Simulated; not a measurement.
# Metal on semiconductor: SiC/ZrB2, part 4 of 6

Aim: where the metal's Fermi level sits in the semiconductor's gap in SiC/ZrB2, and what the stack passes. The semiconductor is SiC zinc blende(111), undoped, with its far face capped by hydrogen, and the metal is ZrB2 AlB2(0001), in direct contact. After relaxation the nearest pair at the metal is B–Si at 2.66 Å, at a slant, too long for a bond. The common net has a side of 3.097 Å, which strains the semiconductor by +0.0 % and the metal by -2.6 %, against typed lattice constants near PBE's. The first steps treat the bulk crystals alone.

PBE DFT, plane waves, PAW files (the session's first sound run).

So far. Step 4 (Relaxation): The largest force component on a free atom ends at 0.0049 eV/Å. The work functions of the outer faces are 2.93 and 6.03 eV.

## Step 5: T(E) from the semiconductor into the metal, atomic planes in the barrier 6, gap between the electrodes 9.67 Å

This step: PBE DFT, plane waves, PAW files; ballistic transmission by layer matching between semi-infinite leads.

System of this step: SiC/ZrB2. The cell holds 50 atoms: 13 C, 13 Si, 16 B, 7 Zr and 1 H. Its edges and angles: a = 3.097 Å, b = 3.097 Å, c = 87.288 Å, α = 90.0°, β = 90.0°, γ = 120.0°. Regions: left electrode, 20 atoms (10 C and 10 Si); barrier, 6 atoms (3 C and 3 Si); right electrode, 23 atoms (16 B and 7 Zr). Vacuum lies along c.

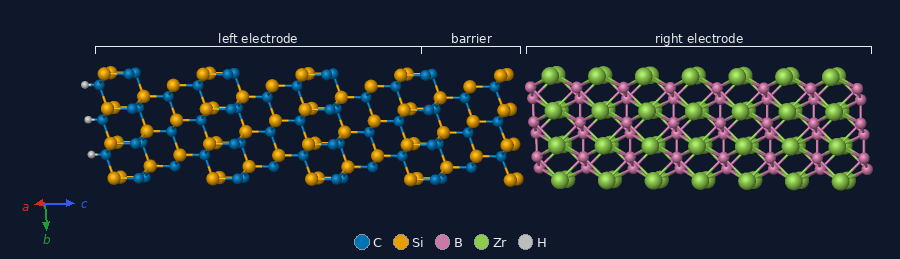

The cell of this step (carbon blue, silicon orange, boron pink, zirconium green, hydrogen light grey). Bonds to atoms that aren't drawn are left out. 1×3×1 cells are drawn. Some periodic images of atoms are drawn too.

The semiconductor is one lead and the metal the other. The lead's open channels mark its band edges against the Fermi level.

input.yaml

```yaml
crystal:
  lattice:
    - [3.097, 0.0, 0.0]
    - [-1.5485, 2.6820806755, 0.0]
    - [0.0, 0.0, 87.2878346613]
  atoms:
    - { symbol: C, position: [0.66666667, 0.33333333, 0.1729908877] }
    - { symbol: Si, position: [0.0, 0.0, 0.1802325536] }
    - { symbol: C, position: [0.0, 0.0, 0.2019602445] }
    - { symbol: Si, position: [0.33333333, 0.66666667, 0.2092019104] }
    - { symbol: C, position: [0.33333333, 0.66666667, 0.2309296014] }
    - { symbol: Si, position: [0.66666667, 0.33333333, 0.2381712672] }
    - { symbol: C, position: [0.66666667, 0.33333333, 0.2598989582] }
    - { symbol: Si, position: [0.0, 0.0, 0.2671406241] }
    - { symbol: C, position: [0.0, 0.0, 0.2888683151] }
    - { symbol: Si, position: [0.33333333, 0.66666667, 0.2961099809] }
    - { symbol: C, position: [0.33333333, 0.66666667, 0.3178376719] }
    - { symbol: Si, position: [0.66666667, 0.33333333, 0.3250793378] }
    - { symbol: C, position: [0.66666667, 0.33333333, 0.3468070288] }
    - { symbol: Si, position: [0.0, 0.0, 0.3540486946] }
    - { symbol: C, position: [0.0, 0.0, 0.3757763856] }
    - { symbol: Si, position: [0.33333333, 0.66666667, 0.3830180515] }
    - { symbol: C, position: [0.33333333, 0.66666667, 0.4047457424] }
    - { symbol: Si, position: [0.66666667, 0.33333333, 0.4119874083] }
    - { symbol: C, position: [0.66666667, 0.33333333, 0.4337121662] }
    - { symbol: Si, position: [0.0, 0.0, 0.440954186] }
    - { symbol: C, position: [0.0, 0.0, 0.462684865] }
    - { symbol: Si, position: [0.33333333, 0.66666667, 0.4699166787] }
    - { symbol: C, position: [0.33333333, 0.66666667, 0.4916522346] }
    - { symbol: Si, position: [0.66666667, 0.33333333, 0.4988711135] }
    - { symbol: C, position: [0.66666667, 0.33333333, 0.5207091668] }
    - { symbol: Si, position: [0.0, 0.0, 0.5287391787] }
    - { symbol: B, position: [0.33333333, 0.66666667, 0.5513528987] }
    - { symbol: B, position: [0.66666667, 0.33333333, 0.5521992482] }
    - { symbol: Zr, position: [0.0, 0.0, 0.5722930077] }
    - { symbol: B, position: [0.33333333, 0.66666667, 0.5928813657] }
    - { symbol: B, position: [0.66666667, 0.33333333, 0.5928813657] }
    - { symbol: Zr, position: [0.0, 0.0, 0.6134421767] }
    - { symbol: B, position: [0.33333333, 0.66666667, 0.6340029877] }
    - { symbol: B, position: [0.66666667, 0.33333333, 0.6340029877] }
    - { symbol: Zr, position: [0.0, 0.0, 0.6545637986] }
    - { symbol: B, position: [0.33333333, 0.66666667, 0.6751246096] }
    - { symbol: B, position: [0.66666667, 0.33333333, 0.6751246096] }
    - { symbol: Zr, position: [0.0, 0.0, 0.6956854206] }
    - { symbol: B, position: [0.33333333, 0.66666667, 0.7162462316] }
    - { symbol: B, position: [0.66666667, 0.33333333, 0.7162462316] }
    - { symbol: Zr, position: [0.0, 0.0, 0.7368070426] }
    - { symbol: B, position: [0.33333333, 0.66666667, 0.7573678536] }
    - { symbol: B, position: [0.66666667, 0.33333333, 0.7573678536] }
    - { symbol: Zr, position: [0.0, 0.0, 0.7779286646] }
    - { symbol: B, position: [0.33333333, 0.66666667, 0.7984894756] }
    - { symbol: B, position: [0.66666667, 0.33333333, 0.7984894756] }
    - { symbol: Zr, position: [0.0, 0.0, 0.8190502865] }
    - { symbol: B, position: [0.33333333, 0.66666667, 0.8396110975] }
    - { symbol: B, position: [0.66666667, 0.33333333, 0.8396110975] }
    - { symbol: H, position: [0.66666667, 0.33333333, 0.1603889025] }
kpoints:
  mp_grid: { grid: [12, 12, 1] }
scf:
  occupations: { method: fermi_dirac, width: 0.1 }
  max_iter: 150
hamiltonian:
  xc: pbe
efield:
  axis: 3
  dipole_correction: true
output:
  transmission:
    kmesh: [18, 18]
    e_range: [-2.5, 2.5]
    de: 0.05
    leads: [[8, 10], [37, 40]]
  dos: { projected: true, e_range: [-6, 5], de: 0.05 }
  write_potential: true
  write_density: true
  volumetric_format: npy
  elf: true
```

On the command line:

```bash
> dft run input.yaml --threads 4 --pin off --max-ram 12288MiB --backend cpu --events-out ev --progress --plain --runs-dir out
```

Numbers of over 12 decimals in the logs are rounded to 6 here.

What it wrote:

```text
[...]
Crystal: 50 atoms, lattice volume = 725.048 Å³
Basis set: ecut = 420 eV, 14079 PW (Γ)
Bands: 169, of which v1, the nominal top of the filled ones, is band 119 counted from 1 (118 counted from 0)
Symmetry: 6 space group operations
[...]
k-points: 19 of 144 (time reversal used)
[...]
SCF iter   1: F=—  HF=-43347.947328 eV  |F-HF|=—  |Δ(HF+E_count)|=         —  Δρ=3.45e-3  dr2=2.55e0  ethr=1.77e-3  p=-0.172 e·Å  D=-4.29e-2 V/Å  ΔV_dip=3.74 eV  dr2_dipole=6.13e-1  V_vac-E_F(+/−)=6.15/2.41 eV  ⟨swp⟩=12.2  Hψ=20057  notcnv=0  defer=259
[...]
SCF iter  17: F=-43347.862651 eV  HF=-43347.862651 eV  |F-HF|=5.01e-8  |Δ(HF+E_count)|=   2.15e-8  Δρ=1.75e-6  dr2=7.45e-8  ethr=4.22e-11  p=-0.139 e·Å  D=-3.48e-2 V/Å  ΔV_dip=3.03 eV  dr2_dipole=1.23e-8  V_vac-E_F(+/−)=6.17/3.14 eV  ⟨swp⟩=30.4  Hψ=19872  notcnv=0
SCF 1 converged in 17 iterations: F = -43347.862651 eV  dr2 = 7.45e-8
[...]
transmission: 205 of 2035 steps passed
transmission: 407 of 2035 steps passed
[...]
transmission: 2035 of 2035 steps passed
WARN: The output density's exchange-correlation potential varies sharply where the density is thin. Do not read a vacuum level from v_tot or v_xc, or from such a field of the output density. On a cell that repeats whose density bears no net charge and no dipole along the vacuum's axis use v_es (v_loc + v_h of the components); under efield.dipole_correction with no amplitude use v_es + v_field, which holds any externa [...]
SCF converged after 17 iterations
Free energy (F): -43347.862651 eV
[...]
Internal energy: -43347.716670 eV  (E = F + TS)
E sigma→0 (E₀):  -43347.789661 eV
Entropy (-TS):   -0.145981 eV (-2.920 meV/atom)
Fermi energy:    7.290651 eV
Dipole field:    D = -0.034831 V/Å  (p = -0.139563 e·Å, saw-weighted, corrected)
Work function:   Φ+ = 6.1729 eV   Φ− = 3.1326 eV
[...]
--- Band table (eV; the first three rows and the last of 19) ---
  k-point 0: bands = [... 115 lower, 7.5339, 7.8327, 8.2194, 8.2194, 8.3129, 8.4635, 8.4635, 8.5099, ... 46 higher]
  k-point 1: bands = [... 115 lower, 7.2306, 7.6215, 7.8529, 8.0877, 8.4478, 8.4954, 8.5641, 8.6864, ... 46 higher]
  k-point 2: bands = [... 115 lower, 6.7644, 6.8205, 7.1144, 7.5988, 8.4506, 8.6329, 8.7119, 8.9911, ... 46 higher]
  k-point 18: bands = [... 115 lower, 4.9770, 6.1397, 6.5945, 7.5801, 7.5801, 7.7193, 9.1240, 9.1408, ... 46 higher]
--- Transmission ---
  basis      : 73 plane waves across, 55 finite elements along
  points     : 37, standing for a mesh of 18 x 18
  energies   : 101 from -2.500000 to 2.500000 eV about the Fermi level, 0.050000 eV apart; the leads are filled to 0.000000 eV, and channels, transmission and decay are at 0.000000 eV
  crystal 0  : C1Si1, at the sites [8, 10], period 2.5287 Å, over 31.61 Å; its Hamiltonian steps by up to 4.4 meV
    offset         : up to 0.0000 Å between an atom of the period and one for which it stands
    channels       : 0.000000e0 a spin
    conductance    : none, the energies end too early or step too widely for 300 K: set another output.transmission.e_range or a lower de, or, where they end at an eighth of basis.ecutwfc, a higher one
    slowest decay  : 0.1421 /Å at (0.5000, 0.0000)
  crystal 1  : Zr1B2, at the sites [37, 40], period 3.5894 Å, over 25.13 Å; its Hamiltonian steps by up to 54.0 meV: too much for a lead, lay more layers or, if its atoms are ordered, name the step of that order
[...]
channels       : 2.067901e-1 a spin
[...]
slowest decay  : 0.0332 /Å at (0.2222, 0.2222)
  junction   : crystal 0 to crystal 1, 31.54 to 59.13 Å
    transmission   : 0.000000e0 a spin
[...]
```

Run time: 5.4 min. Hardware: 4 threads of Arm Neoverse V1, shared host; peak memory 4.1 GiB; 21 min of CPU time.

This step gave:

```yaml
free_energy: -43347.8627 eV
fermi_energy: 7.291 eV
level_to_which_the_leads_are_filled: 0 eV from the Fermi level
transmission_at_the_fermi_level_a_spin_zone_mean: 0
channels_of_the_lower_lead: 0
channels_of_the_upper_lead: 0.2068
potential_step_in_the_lower_lead: 4.4 meV
potential_step_in_the_upper_lead: 54 meV
work_function_upper_face: 6.173 eV
work_function_lower_face: 3.133 eV
dipole_moment: -0.1396 e·Å
dipole_field: -0.03483 V/Å
```

One spin. The transmission, zone mean by energy, zero at the Fermi level:

| energy (eV) | transmission, zone mean |
| --- | --- |
| -2.5000 | 0.164 |
| -2.3000 | 0.173 |
| -2.2500 | 0.165 |
| -2.0000 | 0.168 |
| -1.8000 | 0.205 |
| -1.7500 | 0.191 |
| -1.5000 | 0.112 |
| -1.2500 | 0.0447 |
| -1.0000 | 0 |
| -0.7500 | 0 |
| -0.5000 | 0 |
| -0.2500 | 0 |
| 0.0000 | 0 |
| 0.2500 | 0 |
| 0.5000 | 0 |
| 0.7500 | 0 |
| 1.0000 | 0.00185 |
| 1.2500 | 0.00803 |
| 1.5000 | 0.0193 |
| 1.7500 | 0.0407 |
| 2.0000 | 0.120 |
| 2.2500 | 0.184 |
| 2.3000 | 0.190 |
| 2.5000 | 0.168 |

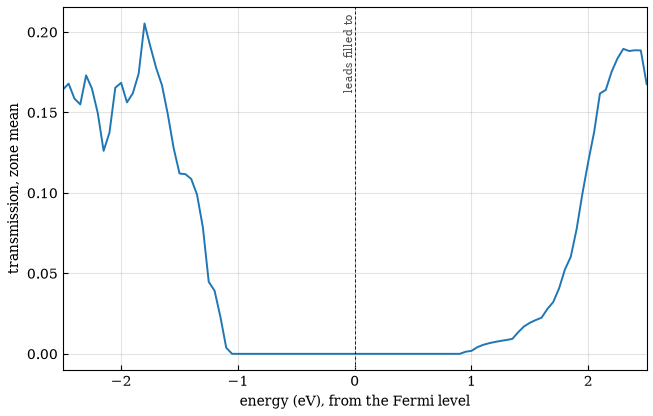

Transmission, zone mean against energy.

One spin. The open channels, zone mean by energy, zero at the Fermi level:

| energy (eV) | lower lead | upper lead |
| --- | --- | --- |
| -2.5000 | 1.41 | 0.543 |
| -2.2500 | 1.28 | 1 |
| -2.0000 | 0.898 | 0.926 |
| -1.7500 | 0.620 | 0.769 |
| -1.5000 | 0.398 | 0.769 |
| -1.2500 | 0.157 | 0.676 |
| -1.0000 | 0 | 0.472 |
| -0.7500 | 0 | 0.546 |
| -0.5000 | 0 | 0.262 |
| -0.2500 | 0 | 0.299 |
| 0.0000 | 0 | 0.207 |
| 0.2500 | 0 | 0.448 |
| 0.5000 | 0.0278 | 0.559 |
| 0.7500 | 0.0648 | 0.799 |
| 1.0000 | 0.139 | 0.886 |
| 1.2500 | 0.213 | 1.11 |
| 1.5000 | 0.306 | 1.38 |
| 1.7500 | 0.343 | 1.56 |
| 2.0000 | 0.472 | 1.64 |
| 2.2500 | 0.565 | 1.67 |
| 2.5000 | 0.639 | 1.64 |

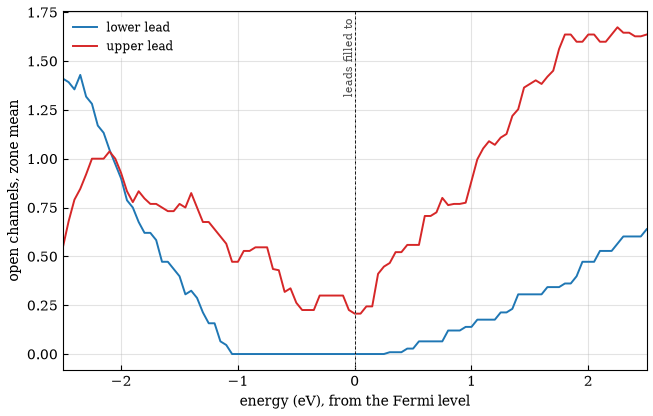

Open channels, zone mean, plotted against energy.

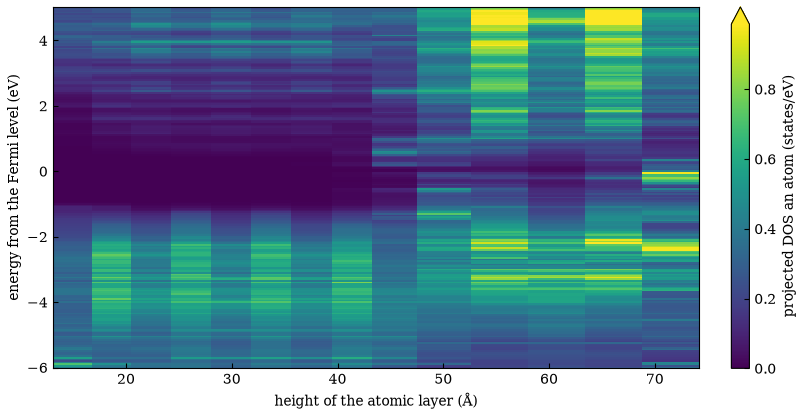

Projected DOS an atom over height of the atomic layer and energy from the Fermi level. Layers: H C Si C Si C Si C Si C Si C Si C Si C Si C Si C Si C Si C Si C Si B2 Zr B2 Zr B2 Zr B2 Zr B2 Zr B2 Zr B2 Zr B2; projections on atoms miss part of the total, and the computed bands can run out at the top of the range; a column is the mean of 3 neighbouring layers, the last of those left over.

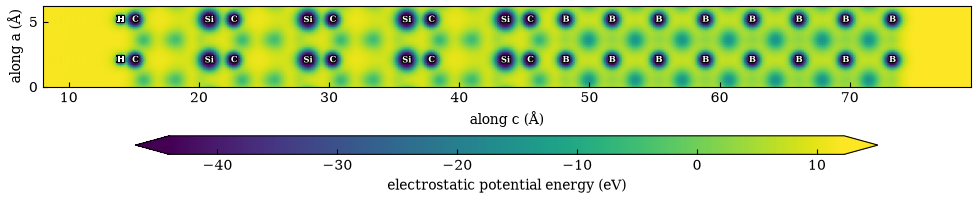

Electrostatic potential energy in the ca plane at fractional y = 0.333, with atoms of C and Si and B and H within 0.2 Å of it. With pseudopotentials it is smooth inside the atoms' cores, unlike the true potential. The far vacuum is left out of the map.

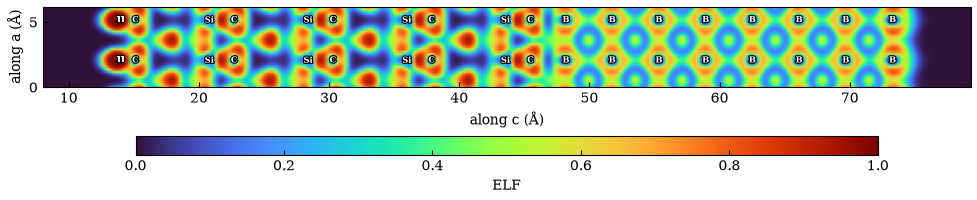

ELF in the ca plane at fractional y = 0.333, with atoms of C and Si and B and H within 0.2 Å of it. It is the smooth field of the valence electrons, not physical close to the nuclei. The far vacuum is left out of the map.

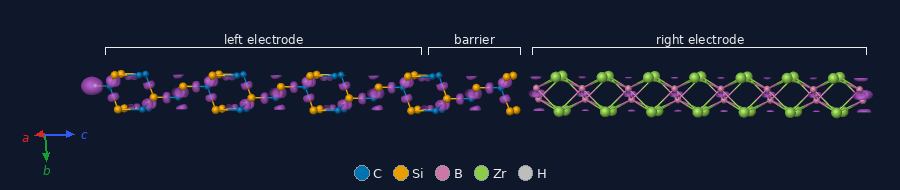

Surface of ELF = 0.85. Bonds to atoms that aren't drawn are left out. H lies hidden behind other atoms in this view.

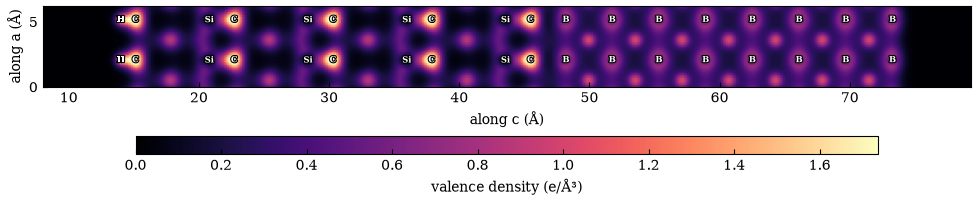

Valence density in the ca plane at fractional y = 0.333, with atoms of C and Si and B and H within 0.2 Å of it. It is the smooth field of the valence electrons, not physical close to the nuclei. The far vacuum is left out of the map.

The semiconductor's channels close between -1.10 and +0.30 eV. In the worse lead the potential repeats within 54 meV, which the program flags as too much for a lead, so the metal lead, which has this step, is on the short side.

(Part 4 of 6 ends here.)

[Logs are printed without paths, hosts, clocks, repeated set-up lines and the standing remarks that a program may print on its own settings, such as how far it seeks lower states.]

[Hosts, paths, dates, database ids (printed as entryN), source tags and the programs' standing remarks are cut or masked in the printed files.]
